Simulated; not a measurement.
# Gap series from Pt(110) / 4.0 Å vacuum / Pt(110), part 2 of 2

Wanted: the decay constant and apparent barrier from a series of gaps about Pt(110) / 4.0 Å vacuum / Pt(110).

unnamed code; plane-wave DFT, PBE, PAW files; density and current solved under bias between two reservoirs (Landauer), atoms on ideal sites; PAW set soft_1.

So far. Step 2 (The sweep at 4.0 Å): I/V at 0.4 V is 0.4499 G0 per cell. The conductance at 0 V is 1.4 times that: the 0 V transmission averaged over ±0.2 eV is 0.60; the step from there to 0.45 is the change of the transmission under bias.

**3. Gap of 5.5 Å, plane to plane**

The electrodes are moved to 5.5 Å; the physical settings stay.

y

The cell differs from the one that the last finished run ended in (c 62.370 → 63.870 Å).

The input, input.yaml:

```yaml
crystal:
  lattice:
    - [2.7731313745, 0.0, 0.0]
    - [0.0, 3.9218, 0.0]
    - [0.0, 0.0, 63.8701019913]
  atoms:
    - { symbol: Pt, position: [0.0, 0.0, 0.1095974452] }
    - { symbol: Pt, position: [0.5, 0.5, 0.1313065961] }
    - { symbol: Pt, position: [0.0, 0.0, 0.1530157471] }
    - { symbol: Pt, position: [0.5, 0.5, 0.1747248981] }
    - { symbol: Pt, position: [0.0, 0.0, 0.1964340491] }
    - { symbol: Pt, position: [0.5, 0.5, 0.2181432001] }
    - { symbol: Pt, position: [0.0, 0.0, 0.239852351] }
    - { symbol: Pt, position: [0.5, 0.5, 0.261561502] }
    - { symbol: Pt, position: [0.0, 0.0, 0.283270653] }
    - { symbol: Pt, position: [0.5, 0.5, 0.304979804] }
    - { symbol: Pt, position: [0.0, 0.0, 0.326688955] }
    - { symbol: Pt, position: [0.5, 0.5, 0.3483981059] }
    - { symbol: Pt, position: [0.0, 0.0, 0.3701072569] }
    - { symbol: Pt, position: [0.5, 0.5, 0.3918164079] }
    - { symbol: Pt, position: [0.0, 0.0, 0.4135255589] }
    - { symbol: Pt, position: [0.5, 0.5, 0.4352347099] }
    - { symbol: Pt, position: [0.0, 0.0, 0.4569438608] }
    - { symbol: Pt, position: [0.0, 0.0, 0.5430561392] }
    - { symbol: Pt, position: [0.5, 0.5, 0.5647652901] }
    - { symbol: Pt, position: [0.0, 0.0, 0.5864744411] }
    - { symbol: Pt, position: [0.5, 0.5, 0.6081835921] }
    - { symbol: Pt, position: [0.0, 0.0, 0.6298927431] }
    - { symbol: Pt, position: [0.5, 0.5, 0.6516018941] }
    - { symbol: Pt, position: [0.0, 0.0, 0.673311045] }
    - { symbol: Pt, position: [0.5, 0.5, 0.695020196] }
    - { symbol: Pt, position: [0.0, 0.0, 0.716729347] }
    - { symbol: Pt, position: [0.5, 0.5, 0.738438498] }
    - { symbol: Pt, position: [0.0, 0.0, 0.760147649] }
    - { symbol: Pt, position: [0.5, 0.5, 0.7818567999] }
    - { symbol: Pt, position: [0.0, 0.0, 0.8035659509] }
    - { symbol: Pt, position: [0.5, 0.5, 0.8252751019] }
    - { symbol: Pt, position: [0.0, 0.0, 0.8469842529] }
    - { symbol: Pt, position: [0.5, 0.5, 0.8686934039] }
    - { symbol: Pt, position: [0.0, 0.0, 0.8904025548] }
kpoints:
  mp_grid: { grid: [7, 5, 1] }
hamiltonian:
  xc: pbe
  pseudopotentials: { kind: paw, paw: { folder: soft_1 } }
scf:
  occupations: { method: fermi_dirac, width: 0.1 }
  max_iter: 80
output:
  current_voltage:
    leads: [[7, 9], [24, 26]]
    bias: [0.4, 0.8]
    kmesh: [16, 12]
    de: 0.036
    electrode_ends: [16, 17]
  write_potential: true
  write_density: true
  volumetric_format: npy
```

On the command line:

```sh
> dft run input.yaml --threads 4 --pin off --max-ram 15360MiB --backend cpu --events-out ev --progress --plain --runs-dir out
```

Numbers of over 12 decimals in the logs are rounded to 6 here.

The log of the run:

```text
[...]
Crystal: 34 atoms, lattice volume = 694.630 Å³
Basis set: ecut = 420 eV, 13553 PW (Γ)
Bands: 368, of which v1, the nominal top of the filled ones, is band 306 counted from 1 (305 counted from 0)
Symmetry: 8 space group operations
[...]
k-points: 12 of 35
[...]
SCF iter   1: F=—  HF=-425846.623223 eV  |F-HF|=—  |Δ(HF+E_count)|=         —  Δρ=7.60e-2  dr2=9.21e1  ethr=3.10e-3  ⟨swp⟩=6.3  Hψ=16508  notcnv=0  defer=205
[...]
SCF iter  13: F=-425835.234344 eV  HF=-425835.234344 eV  |F-HF|=5.72e-8  |Δ(HF+E_count)|=   9.31e-9  Δρ=1.42e-6  dr2=6.02e-8  ethr=1.63e-11  ⟨swp⟩=2.9  Hψ=9225  notcnv=0
SCF 1 converged in 13 iterations: F = -425835.234344 eV  dr2 = 6.02e-8
[...]
bias +0 V, iteration  1: dr2 3.95e-1 eV, mean Fermi level 15.8632 eV
bias +0 V, iteration  2: dr2 8.78e-3 eV, mean Fermi level 15.8618 eV
bias +0 V, iteration  3: dr2 4.04e-3 eV, mean Fermi level 15.8645 eV
bias +0 V, iteration  4: dr2 4.40e-4 eV, mean Fermi level 15.8640 eV
bias +0 V, iteration  5: dr2 9.65e-5 eV, mean Fermi level 15.8647 eV
bias +0 V, iteration  6: dr2 1.22e-5 eV, mean Fermi level 15.8644 eV
bias +0 V, iteration  7: dr2 3.60e-6 eV, mean Fermi level 15.8646 eV
bias +0 V, iteration  8: dr2 4.98e-7 eV, mean Fermi level 15.8645 eV
bias +0 V, iteration  9: dr2 5.11e-8 eV, mean Fermi level 15.8645 eV
bias +0.4 V, iteration  1: dr2 1.98e3 eV, mean Fermi level 15.8878 eV
bias +0.4 V, iteration  2: dr2 3.24e2 eV, mean Fermi level 15.8694 eV
bias +0.4 V, iteration  3: dr2 1.33e0 eV, mean Fermi level 15.8621 eV
bias +0.4 V, iteration  4: dr2 1.01e-1 eV, mean Fermi level 15.8646 eV
bias +0.4 V, iteration  5: dr2 2.15e-3 eV, mean Fermi level 15.8645 eV
bias +0.4 V, iteration  6: dr2 6.30e-4 eV, mean Fermi level 15.8646 eV
bias +0.4 V, iteration  7: dr2 1.18e-5 eV, mean Fermi level 15.8646 eV
bias +0.4 V, iteration  8: dr2 2.24e-5 eV, mean Fermi level 15.8646 eV
bias +0.4 V, iteration  9: dr2 1.11e-6 eV, mean Fermi level 15.8646 eV
bias +0.4 V, iteration 10: dr2 6.04e-8 eV, mean Fermi level 15.8646 eV
bias +0.8 V, iteration  1: dr2 3.34e-3 eV, mean Fermi level 15.8649 eV
bias +0.8 V, iteration  2: dr2 2.89e-3 eV, mean Fermi level 15.8647 eV
bias +0.8 V, iteration  3: dr2 7.69e-5 eV, mean Fermi level 15.8648 eV
bias +0.8 V, iteration  4: dr2 4.97e-6 eV, mean Fermi level 15.8648 eV
bias +0.8 V, iteration  5: dr2 1.81e-6 eV, mean Fermi level 15.8648 eV
bias +0.8 V, iteration  6: dr2 1.70e-7 eV, mean Fermi level 15.8648 eV
bias +0.8 V, iteration  7: dr2 5.86e-8 eV, mean Fermi level 15.8648 eV
transmission: 274 of 2709 steps passed
transmission: 544 of 2709 steps passed
[...]
transmission: 2772 of 2772 steps passed
[...]
SCF converged after 13 iterations
Free energy (F): -425835.234344 eV
[...]
Internal energy: -425833.282258 eV  (E = F + TS)
E sigma→0 (E₀):  -425834.258301 eV
Entropy (-TS):   -1.952086 eV (-57.414 meV/atom)
Fermi energy:    15.857700 eV
[...]
--- Band table (eV; the first three rows and the last of 12) ---
  k-point 0: bands = [... 302 lower, 15.5202, 15.6031, 15.7059, 15.7060, 15.7106, 15.7106, 15.8209, 15.8209, ... 58 higher]
  k-point 1: bands = [... 302 lower, 15.4729, 15.5334, 15.6305, 15.6305, 15.6521, 15.6522, 15.8506, 15.8506, ... 58 higher]
  k-point 2: bands = [... 302 lower, 15.4098, 15.4180, 15.5581, 15.5581, 15.5709, 15.5710, 15.6435, 15.6530, ... 58 higher]
  k-point 11: bands = [... 302 lower, 15.9377, 15.9462, 16.0767, 16.0767, 16.0989, 16.1019, 16.3499, 16.3530, ... 58 higher]
--- Current–voltage curve ---
[...]
electrodes : end at 29.19 and 34.69 Å
  density    : 385 bands, filled at a thermal energy of 1.000e-1 eV; current at 300 K
[...]
At 0 V the conductance is 3.4228e-6 S, 3.1472e13 S/m².
```

Run time: 35 min. Hardware: 4 threads of Arm Neoverse V2, shared host; peak memory 7.2 GiB.

Numbers from this step:

- free energy: -425835.2343 eV
- energy at zero smearing: -425834.2583 eV
- Fermi energy: 15.86 eV
- conductance at 0 V: 3.15e13 S/m²
- conductance at zero bias: 0.04418 G₀
- current at 0.4 V: 1.01e-6 A
- voltage drop at 0.4 V: 0.3976 V
- current at 0.8 V: 1.86e-6 A
- voltage drop at 0.8 V: 0.7959 V
- I/V at the lowest positive bias, per cell: 0.03273 G₀

Cell area 10.876 Å². Current through one cell, I against bias:

| bias (V) | current through one cell, I (μA) |
| --- | --- |
| 0.000 | 0 |
| 0.400 | 1.01 |
| 0.800 | 1.86 |

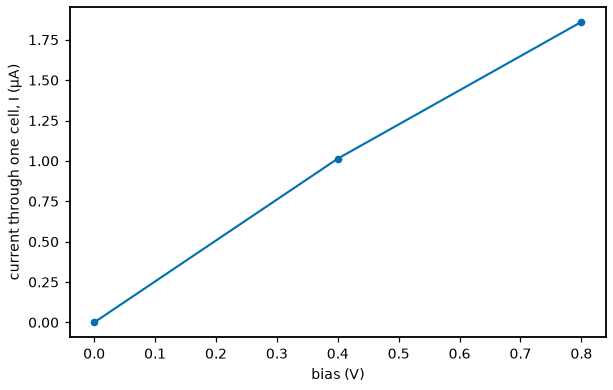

Current through one cell, I against bias.

Curves for up to five of the biases; the window between the two Fermi levels is ±V/2. Transmission per spin, zone mean against energy, zero at the mean Fermi level; read off at these points:

| energy (eV) | 0 V | 0.4 V | 0.8 V |
| --- | --- | --- | --- |
| -0.684 | - | - | 0.0230 |
| -0.576 | - | - | 0.0277 |
| -0.468 | - | 0.0359 | 0.0301 |
| -0.360 | - | 0.0371 | 0.0281 |
| -0.252 | 0.0480 | 0.0361 | 0.0272 |
| -0.144 | 0.0490 | 0.0322 | 0.0273 |
| -0.036 | 0.0448 | 0.0306 | 0.0273 |
| 0.000 | 0.0434 | 0.0326 | 0.0290 |
| 0.036 | 0.0449 | 0.0337 | 0.0304 |
| 0.144 | 0.0367 | 0.0323 | 0.0326 |
| 0.180 | 0.0408 | 0.0316 | 0.0332 |
| 0.252 | 0.0330 | 0.0288 | 0.0343 |
| 0.360 | - | 0.0271 | 0.0339 |
| 0.468 | - | 0.0291 | 0.0278 |
| 0.576 | - | - | 0.0284 |
| 0.684 | - | - | 0.0296 |

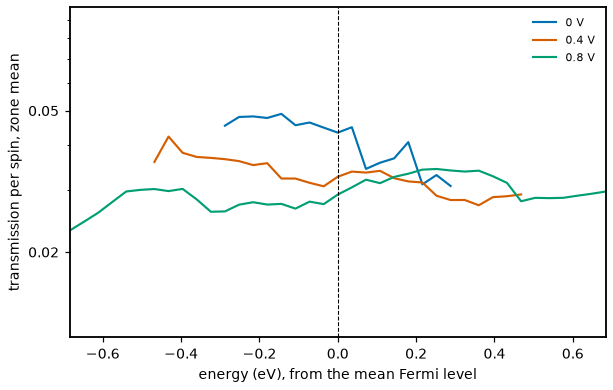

Transmission per spin, zone mean, plotted against energy.

The open channels of the leads at 0 V, zone mean by energy, zero at the Fermi level:

| energy (eV) | channels left | channels right |
| --- | --- | --- |
| -0.288 | 3.29 | 3.29 |
| -0.252 | 3.27 | 3.27 |
| -0.216 | 3.36 | 3.36 |
| -0.180 | 3.36 | 3.36 |
| -0.144 | 3.39 | 3.39 |
| -0.108 | 3.14 | 3.14 |
| -0.072 | 3.12 | 3.12 |
| -0.036 | 3.02 | 3.02 |
| 0.000 | 3.04 | 3.04 |
| 0.036 | 2.80 | 2.80 |
| 0.072 | 2.57 | 2.57 |
| 0.108 | 2.34 | 2.34 |
| 0.144 | 2.16 | 2.16 |
| 0.180 | 2.01 | 2.01 |
| 0.216 | 1.96 | 1.96 |
| 0.252 | 1.94 | 1.94 |
| 0.288 | 1.84 | 1.84 |

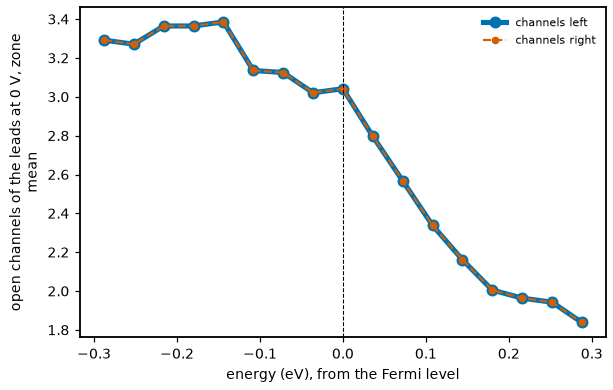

Open channels of the leads at 0 V, zone mean, plotted against energy.

The Hartree potential energy less that at 0 V, planar mean by z:

| z (Å) | 0.4 V (eV) | 0.8 V (eV) |
| --- | --- | --- |
| 0 | -2.9e-4 | -0.00105 |
| 5 | 0.176 | 0.351 |
| 10 | 0.200 | 0.400 |
| 15 | 0.200 | 0.399 |
| 20 | 0.198 | 0.397 |
| 25 | 0.199 | 0.398 |
| 30 | 0.193 | 0.386 |
| 35 | -0.198 | -0.396 |
| 40 | -0.199 | -0.398 |
| 45 | -0.199 | -0.399 |
| 50 | -0.200 | -0.399 |
| 55 | -0.200 | -0.399 |
| 60 | -0.138 | -0.277 |

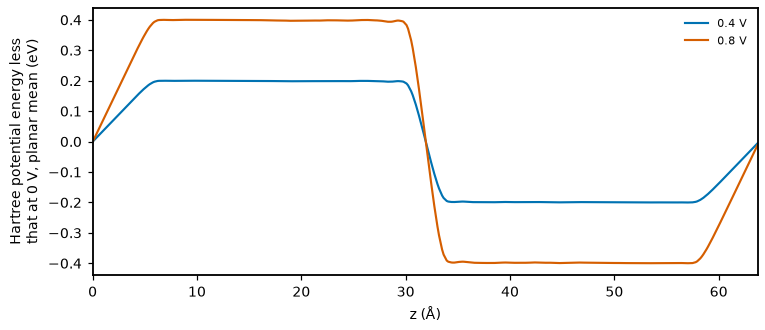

Hartree potential energy less that at 0 V, planar mean against z.

I/V at 0.4 V is 0.03273 G0 per cell, against 0.4499 at 4 Å. The conductance at 0 V is 1.3 times that: the 0 V transmission averaged over ±0.2 eV is 0.043; the step from there to 0.033 is the change of the transmission under bias.

By hand for the two widest gaps: β = ln(0.450/0.0327) / (5.5 − 4) Å = 1.75 Å⁻¹, and ħ²β²/8m = 0.9525 eV Å² × β² = 2.91 eV.

**4. Differences of the sweep at 4.0 Å**

This step: plane-wave DFT, PBE, PAW files; density and current solved under bias between two reservoirs (Landauer), differences of the sweep; PAW set soft_1.

Table of dI/dV by differences by bias:

| bias (V) | dI/dV by differences (G0 a cell) |
| --- | --- |
| 0.200 | 0.450 |
| 0.600 | 0.312 |

**5. Differences of the sweep at 5.5 Å**

Table of dI/dV by differences by bias:

| bias (V) | dI/dV by differences (G0 a cell) |
| --- | --- |
| 0.200 | 0.0327 |
| 0.600 | 0.0273 |

**6. The decay with the gap**

l

This step: plane-wave DFT, PBE, PAW files; density and current solved under bias between two reservoirs (Landauer), atoms on ideal sites; fit of ln against the gap; PAW set soft_1.

Conductance at 0 V against gap:

| gap (Å) | conductance at 0 V (S/m²) |
| --- | --- |
| 4.000 | 4.5e14 |
| 5.500 | 3.1e13 |

The current at 0.8 V by gap:

| gap (Å) | current at 0.8 V (μA) |
| --- | --- |
| 4.000 | 23.6 |
| 5.500 | 1.86 |

**7. Results**

```json
{
  "I/V at 0.4 V, gap 4 Å": "0.4499 G0 per cell",
  "I/V at 0.4 V, gap 5.5 Å": "0.03273 G0 per cell",
  "decay constant β between the two widest gaps": "1.75 Å⁻¹",
  "apparent barrier ħ²β²/8m from the widest gaps": "2.91 eV"
}
```

In words: Between the two widest gaps the current (at 0.4 V) falls by a factor of 5.7 per ångström (β = 1.7 Å⁻¹), an apparent barrier of 2.9 eV. The gaps are counted from plane to plane of nuclei. An apparent barrier under the work function is expected while the two surface potentials overlap. The conductance at 0 V is 1.4 times I/V at 4 Å and 1.3 times I/V at 5.5 Å. At 5.5 Å the 0 V transmission averaged over ±0.2 eV is 0.043; the step from there to 0.033 is the change of the transmission under bias. The decay is taken from the current. At 0.8 V the share of the bias that falls between the cuts in the two leads rises from 92 % at 4 Å to 99.5 % at 5.5 Å. On every other k-point the current at 4 Å differs by up to 2.4 % (at 0.4 V), a sign, though no proof, that the mesh serves. Spin-orbit coupling is left out, which matters for Pt.

[Logs are printed without paths, hosts, clocks, repeated set-up lines and the standing remarks that a program may print on its own settings, such as how far it seeks lower states.]

[Hosts, paths, dates, database ids (printed as entryN), source tags and the programs' standing remarks are cut or masked in the printed files.]
